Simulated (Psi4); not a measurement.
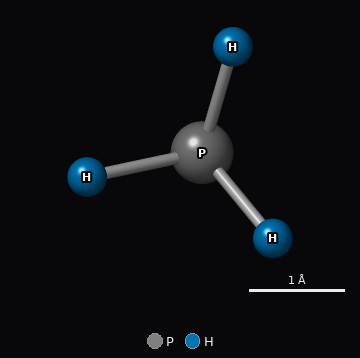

Figure 1. The input geometry (ball-and-stick view, seen on its broad side). Bond lengths as drawn: H–P 1.42 Å.

**Single-point calculation of PH3**

System: PH3.
Method: MP2/def2-TZVP, RHF (Psi4 1.11).

The geometry comes from this level: PBE0-D4/def2-TZVP.

The input (job.in):
```
memory 1.6 GB

molecule {
  0 1
  P      0.346000    -0.326500    -0.332800
  H      0.630900    -0.034000     1.027000
  H     -1.005500    -0.663000    -0.057200
  H      0.028700     1.023500    -0.636900
  symmetry c1
}

set globals {
  basis def2-TZVP
  reference rhf
  scf_type df
  num_frozen_docc 5
  basis_guess true
}

energy('mp2')
```

Launch command:
```bash
psi4 job.in job.out -n 1
```

Log:
```
Psi4 1.11 release

  //>>>>>>>>>>>>>>>>>>>>>>>>>>>>>>>>>>>//
  //    Guess SCF, def2-sv_p_ Basis    //
  //<<<<<<<<<<<<<<<<<<<<<<<<<<<<<<<<<<<//

   => Loading Basis Set <=

    Name: DEF2-SV_P_
    Role: ORBITAL
    Keyword: BASIS

         ---------------------------------------------------------
                           SCF Castup computation
         ---------------------------------------------------------
                                   SCF
                              RHF Reference
                        1 Threads,   1525 MiB Core
         ---------------------------------------------------------

  ==> Geometry <==

    Molecular point group: c1
    Full point group: C1

    Geometry (in Angstrom), charge = 0, multiplicity = 1:

       Center              X                  Y                   Z               Mass
    ------------   -----------------  -----------------  -----------------  -----------------
         P            0.041024776755    -0.038715484097    -0.039465485435    30.973761998420
         H            0.325924776755     0.253784515903     1.320334514565     1.007825032230
         H           -1.310475223245    -0.375215484097     0.236134514565     1.007825032230
         H           -0.276275223245     1.311284515903    -0.343565485435     1.007825032230

  Running in c1 symmetry.

  Rotational constants: A =      4.44589  B =      4.44523  C =      3.93621 [cm^-1]
  Rotational constants: A = 133284.46638  B = 133264.53538  C = 118004.66813 [MHz]
  Nuclear repulsion =   17.542621841641523

  Charge       = 0
  Multiplicity = 1
  Electrons    = 18
  Nalpha       = 9
  Nbeta        = 9

  ==> Algorithm <==

  SCF Algorithm Type is DF.
  DIIS enabled.
  MOM disabled.
  Fractional occupation disabled.
  Guess Type is SAD.
  Energy threshold   = 1.00e-08
  Density threshold  = 1.00e-08
  Integral threshold = 1.00e-12

  ==> Primary Basis <==

  Basis Set: DEF2-SV_P_
    Blend: DEF2-SV_P_
    Number of shells: 14
    Number of basis functions: 24
    Number of Cartesian functions: 25
    Spherical Harmonics?: true
    Max angular momentum: 2

   => Loading Basis Set <=

    Name: (DEF2-SV_P_ AUX)
    Role: JKFIT
    Keyword: DF_BASIS_SCF

  ==> Integral Setup <==

  DFHelper Memory: AOs need 0.001 GiB; user supplied 1.118 GiB.
  SCF_SUBTYPE=INCORE selected. In-core MEM_DF algorithm will be used.
  Using in-core AOs.

  ==> MemDFJK: Density-Fitted J/K Matrices <==

    J tasked:                   Yes
    K tasked:                   Yes
    wK tasked:                   No
    Memory [MiB]:              1144
    Algorithm:                 Core
    Schwarz Cutoff:           1E-12
    Mask sparsity (%):       0.0000
    Fitting Condition:        1E-10

   => Auxiliary Basis Set <=

  Basis Set: (DEF2-SV_P_ AUX)
    Blend: DEF2-UNIVERSAL-JKFIT
    Number of shells: 56
    Number of basis functions: 182
    Number of Cartesian functions: 215
    Spherical Harmonics?: true
    Max angular momentum: 4

  Minimum eigenvalue in the overlap matrix is 1.7519595658E-02.
  Reciprocal condition number of the overlap matrix is 4.3491345882E-03.
    Using symmetric orthogonalization.

  ==> Pre-Iterations <==

  SCF Guess: Superposition of Atomic Densities via on-the-fly atomic UHF (no occupation information).

   -------------------------
    Irrep   Nso     Nmo
   -------------------------
     A         24      24
   -------------------------
    Total      24      24
   -------------------------

  ==> Iterations <==

                           Total Energy        Delta E     RMS |[F,P]|

   @DF-RHF iter SAD:  -342.00068400449339   -3.42001e+02   0.00000e+00
   @DF-RHF iter   1:  -342.32417895810408   -3.23495e-01   6.54094e-03 ADIIS/DIIS
   @DF-RHF iter   2:  -342.35115254906697   -2.69736e-02   1.98418e-03 ADIIS/DIIS
   @DF-RHF iter   3:  -342.35327394093252   -2.12139e-03   5.74003e-04 ADIIS/DIIS
   @DF-RHF iter   4:  -342.35357185262603   -2.97912e-04   7.18315e-05 DIIS
   @DF-RHF iter   5:  -342.35357563066628   -3.77804e-06   1.17718e-05 DIIS
   @DF-RHF iter   6:  -342.35357574608656   -1.15420e-07   2.20117e-06 DIIS
   @DF-RHF iter   7:  -342.35357575121219   -5.12563e-09   4.05431e-07 DIIS
   @DF-RHF iter   8:  -342.35357575140461   -1.92415e-10   4.72045e-08 DIIS
   @DF-RHF iter   9:  -342.35357575140745   -2.84217e-12   6.42124e-09 DIIS
  Energy and wave function converged.

  ==> Post-Iterations <==

    Orbital Energies [Eh]
    ---------------------

    Doubly Occupied:

       1A    -79.913275     2A     -7.487432     3A     -5.385727
       4A     -5.385727     5A     -5.384042     6A     -0.854335
       7A     -0.520817     8A     -0.520776     9A     -0.388880

    Virtual:

      10A      0.178235    11A      0.178261    12A      0.191240
      13A      0.480323    14A      0.480335    15A      0.521165
      16A      0.725927    17A      0.765911    18A      0.765916
      19A      0.832993    20A      0.875611    21A      0.875632
      22A      0.916355    23A      1.232397    24A      1.232466

    Final Occupation by Irrep:
              A
    DOCC [     9 ]
    NA   [     9 ]
    NB   [     9 ]

  @DF-RHF Final Energy:  -342.35357575140745

   => Energetics <=

    Nuclear Repulsion Energy =             17.5426218416415232
    One-Electron Energy =                -508.1103738864386514
    Two-Electron Energy =                 148.2141762933896985
    Total Energy =                       -342.3535757514074476

Computation Completed

  //>>>>>>>>>>>>>>>>>>>>>>>>>>>>>>>>>>>//
  //                SCF                //
  //<<<<<<<<<<<<<<<<<<<<<<<<<<<<<<<<<<<//

   => Loading Basis Set <=

    Name: DEF2-TZVP
    Role: ORBITAL
    Keyword: BASIS

         ---------------------------------------------------------
                                   SCF
                              RHF Reference
                        1 Threads,   1525 MiB Core
         ---------------------------------------------------------

  ==> Geometry <==

    Molecular point group: c1
    Full point group: C1

    Geometry (in Angstrom), charge = 0, multiplicity = 1:

       Center              X                  Y                   Z               Mass
    ------------   -----------------  -----------------  -----------------  -----------------
         P            0.041024776755    -0.038715484097    -0.039465485435    30.973761998420
         H            0.325924776755     0.253784515903     1.320334514565     1.007825032230
         H           -1.310475223245    -0.375215484097     0.236134514565     1.007825032230
         H           -0.276275223245     1.311284515903    -0.343565485435     1.007825032230

  Running in c1 symmetry.

  Rotational constants: A =      4.44589  B =      4.44523  C =      3.93621 [cm^-1]
  Rotational constants: A = 133284.46638  B = 133264.53538  C = 118004.66813 [MHz]
  Nuclear repulsion =   17.542621841641523

  Charge       = 0
  Multiplicity = 1
  Electrons    = 18
  Nalpha       = 9
  Nbeta        = 9

  ==> Algorithm <==

  SCF Algorithm Type is DF.
  DIIS enabled.
  MOM disabled.
  Fractional occupation disabled.
  Guess Type is SAD.
  Energy threshold   = 1.00e-08
  Density threshold  = 1.00e-08
  Integral threshold = 1.00e-12

  ==> Primary Basis <==

  Basis Set: DEF2-TZVP
    Blend: DEF2-TZVP
    Number of shells: 25
    Number of basis functions: 55
    Number of Cartesian functions: 60
    Spherical Harmonics?: true
    Max angular momentum: 3

   => Loading Basis Set <=

    Name: (DEF2-TZVP AUX)
    Role: JKFIT
    Keyword: DF_BASIS_SCF

  Computing basis projection from DEF2-SV_P_ to DEF2-TZVP

  ==> Integral Setup <==

  DFHelper Memory: AOs need 0.005 GiB; user supplied 1.118 GiB.
  SCF_SUBTYPE=INCORE selected. In-core MEM_DF algorithm will be used.
  Using in-core AOs.

  ==> MemDFJK: Density-Fitted J/K Matrices <==

    J tasked:                   Yes
    K tasked:                   Yes
    wK tasked:                   No
    Memory [MiB]:              1144
    Algorithm:                 Core
    Schwarz Cutoff:           1E-12
    Mask sparsity (%):       0.0000
    Fitting Condition:        1E-10

   => Auxiliary Basis Set <=

  Basis Set: (DEF2-TZVP AUX)
    Blend: DEF2-UNIVERSAL-JKFIT
    Number of shells: 56
    Number of basis functions: 182
    Number of Cartesian functions: 215
    Spherical Harmonics?: true
    Max angular momentum: 4

  Minimum eigenvalue in the overlap matrix is 1.3379200093E-02.
  Reciprocal condition number of the overlap matrix is 2.7203632555E-03.
    Using symmetric orthogonalization.

  ==> Pre-Iterations <==

  SCF Guess: Orbitals guess was supplied from a previous computation.

   -------------------------
    Irrep   Nso     Nmo
   -------------------------
     A         55      55
   -------------------------
    Total      55      55
   -------------------------

  ==> Iterations <==

                           Total Energy        Delta E     RMS |[F,P]|

   @DF-RHF iter   0:  -342.45752936368922   -3.42458e+02   1.47363e-02
   @DF-RHF iter   1:  -342.48257720077657   -2.50478e-02   5.49683e-04 ADIIS/DIIS
   @DF-RHF iter   2:  -342.48295683799637   -3.79637e-04   8.70169e-05 DIIS
   @DF-RHF iter   3:  -342.48297651364408   -1.96756e-05   1.53112e-05 DIIS
   @DF-RHF iter   4:  -342.48297736760401   -8.53960e-07   3.27174e-06 DIIS
   @DF-RHF iter   5:  -342.48297741175776   -4.41538e-08   7.04677e-07 DIIS
   @DF-RHF iter   6:  -342.48297741397772   -2.21996e-09   1.30768e-07 DIIS
   @DF-RHF iter   7:  -342.48297741404451   -6.67910e-11   3.04333e-08 DIIS
   @DF-RHF iter   8:  -342.48297741404974   -5.22959e-12   6.34158e-09 DIIS
  Energy and wave function converged.

  ==> Post-Iterations <==

    Orbital Energies [Eh]
    ---------------------

    Doubly Occupied:

       1A    -79.941519     2A     -7.486871     3A     -5.380426
       4A     -5.380426     5A     -5.379625     6A     -0.853679
       7A     -0.520083     8A     -0.520041     9A     -0.388920

    Virtual:

      10A      0.142748    11A      0.148977    12A      0.148998
      13A      0.293307    14A      0.293319    15A      0.349362
      16A      0.422981    17A      0.422988    18A      0.423236
      19A      0.493659    20A      0.493677    21A      0.600384
      22A      0.725093    23A      0.784336    24A      0.784391
      25A      1.390202    26A      1.416227    27A      1.416250
      28A      1.452681    29A      1.452703    30A      1.501710
      31A      1.501713    32A      1.508025    33A      1.580390
      34A      1.635117    35A      1.673974    36A      1.673997
      37A      1.814986    38A      1.907800    39A      1.907814
      40A      2.092139    41A      2.092221    42A      2.163467
      43A      2.285109    44A      2.445421    45A      2.445613
      46A      2.679040    47A      2.906967    48A      2.907071
      49A      3.013433    50A      3.052641    51A      3.052708
      52A      7.919482    53A      7.936923    54A      7.936959
      55A     14.759021

    Final Occupation by Irrep:
              A
    DOCC [     9 ]
    NA   [     9 ]
    NB   [     9 ]

  @DF-RHF Final Energy:  -342.48297741404974

   => Energetics <=

    Nuclear Repulsion Energy =             17.5426218416415232
    One-Electron Energy =                -508.3480179976449449
    Two-Electron Energy =                 148.3224187419536975
    Total Energy =                       -342.4829774140497420

Computation Completed

Properties will be evaluated at   0.000000,   0.000000,   0.000000 [a0]

Properties computed using the SCF density matrix

 Multipole Moments:

 ------------------------------------------------------------------------------------
     Multipole            Electronic (a.u.)      Nuclear  (a.u.)        Total (a.u.)
 ------------------------------------------------------------------------------------

 L = 1.  Multiply by 2.5417464519 to convert [e a0] to [Debye]
 Dipole X            :          1.0681906           -1.2197313           -0.1515408
 Dipole Y            :         -1.0080260            1.1510724            0.1430464
 Dipole Z            :         -1.0276703            1.1733711            0.1457008
 Magnitude           :                                                    0.2542747

 ------------------------------------------------------------------------------------

	total time  =          1 seconds =       0.02 minutes

  //>>>>>>>>>>>>>>>>>>>>>>>>>>>>>>>>>>>//
  //               DFMP2               //
  //<<<<<<<<<<<<<<<<<<<<<<<<<<<<<<<<<<<//

   => Loading Basis Set <=

    Name: (DEF2-TZVP AUX)
    Role: RIFIT
    Keyword: DF_BASIS_MP2

	 --------------------------------------------------------
	                          DF-MP2
	      2nd-Order Density-Fitted Moller-Plesset Theory
	              RMP2 Wavefunction,   1 Threads

	 --------------------------------------------------------

   => Auxiliary Basis Set <=

  Basis Set: (DEF2-TZVP AUX)
    Blend: DEF2-TZVP-RI
    Number of shells: 50
    Number of basis functions: 158
    Number of Cartesian functions: 194
    Spherical Harmonics?: true
    Max angular momentum: 4

	 --------------------------------------------------------
	                 NBF =    55, NAUX =   158
	 --------------------------------------------------------
	   CLASS    FOCC     OCC    AOCC    AVIR     VIR    FVIR
	   PAIRS       5       9       4      46      46       0
	 --------------------------------------------------------

	-----------------------------------------------------------
	 ==================> DF-MP2 Energies <====================
	-----------------------------------------------------------
	 Reference Energy          =    -342.4829774140497420 [Eh]
	 Singles Energy            =      -0.0000000000000000 [Eh]
	 Same-Spin Energy          =      -0.0265693846515901 [Eh]
	 Opposite-Spin Energy      =      -0.1323889512438717 [Eh]
	 Correlation Energy        =      -0.1589583358954618 [Eh]
	 Total Energy              =    -342.6419357499452190 [Eh]
	-----------------------------------------------------------
	 ================> DF-SCS-MP2 Energies <==================
	-----------------------------------------------------------
	 SCS Same-Spin Scale       =       0.3333333333333333 [-]
	 SCS Opposite-Spin Scale   =       1.2000000000000000 [-]
	 SCS Same-Spin Energy      =      -0.0088564615505300 [Eh]
	 SCS Opposite-Spin Energy  =      -0.1588667414926460 [Eh]
	 SCS Correlation Energy    =      -0.1677232030431761 [Eh]
	 SCS Total Energy          =    -342.6507006170929230 [Eh]
	-----------------------------------------------------------

	total time  =          0 seconds =       0.00 minutes

    Psi4 run time: 0:00:00.77
```

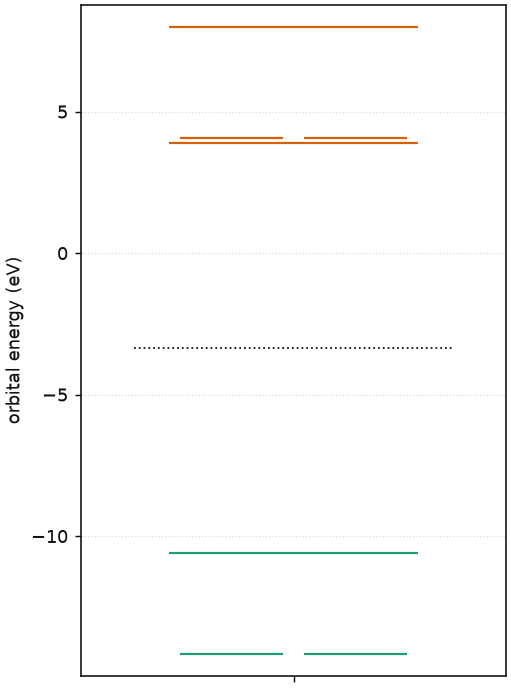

Figure 2. Orbital energies near the frontier (SCF reference); the dotted line parts filled from empty levels, and levels within 0.02 eV of each other stand side by side. Highest filled −10.58 eV, lowest empty 3.88 eV, 14.46 eV apart.

Key numbers:

```tsv
quantity	value
outcome	converged
total energy	−342.641936 hartree
SCF energy	−342.482977 hartree
MP2 energy	−342.641936 hartree
correlation energy	−0.158958 hartree
basis functions	55
HOMO of the SCF reference	−10.58 eV
LUMO of the SCF reference	3.88 eV
hardware	1 thread of Intel Xeon (Granite Rapids), 64 GiB of memory available, shared host
wall time	1.6 s
peak memory	0.19 GiB
```
